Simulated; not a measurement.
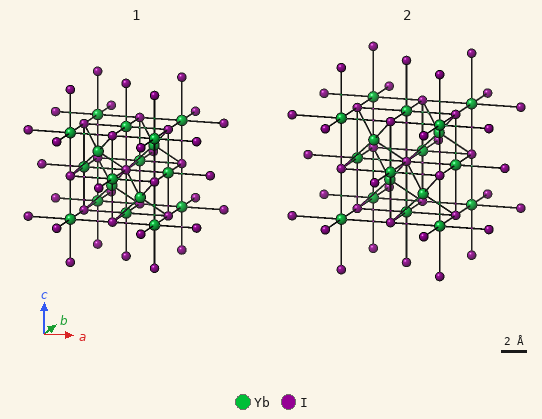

Two geometries of crystalline Yb₂I (a generated structure, set up in F-43m) (coarse preliminary run), drawn at one scale. One is the start of a relaxation, the other its converged end. Style: ball-and-stick. Shown: the conventional cell (4 times the calculation's cell), slightly off an axis. Lengths and directions refer to the drawn axes.

Theory: DFT PBE, scalar-relativistic, plane waves, PAW. Set-up: plane-wave cutoff 420 eV; k-point mesh 4 × 4 × 4; occupations gaussian; smearing width 0.1 eV; no spin polarisation; cell and atoms relaxed; force threshold 0.04 eV/Å; at most 70 steps.

Question: Which of the two is the end point?

Answer: Structure 2 is the relaxed one. After 4 accepted moves (6 points after the start) the energy has fallen by 0.866 eV per cell of the calculation. All forces vanish by symmetry, so only the cell relaxes. Pressure: 7.67 GPa at the start and 0.19 GPa at the end. At 2 points the geometry stayed and the basis and grid were re-selected for the new cell (energy shift of 49.6 meV per cell of the calculation at most each time). The atoms keep their places relative to the cell (all moves are under 0.005 Å). The volume changes by +59.7 %, with a = b = c 7.113 → 8.314 Å (+16.9 %). Among the contacts that change: I–Yb 3.556 → 4.157 Å, Yb–Yb 3.080 → 3.600 Å, I–Yb 3.080 → 3.600 Å. The space group stays F-43m (No. 216). Cost: 18 s on 1 thread of Intel(R) Xeon(R) 6975P-C (Granite Rapids), on a shared host, peak memory 0.42 GiB.

Limits of the set-up: 4f states are treated without a Hubbard U.
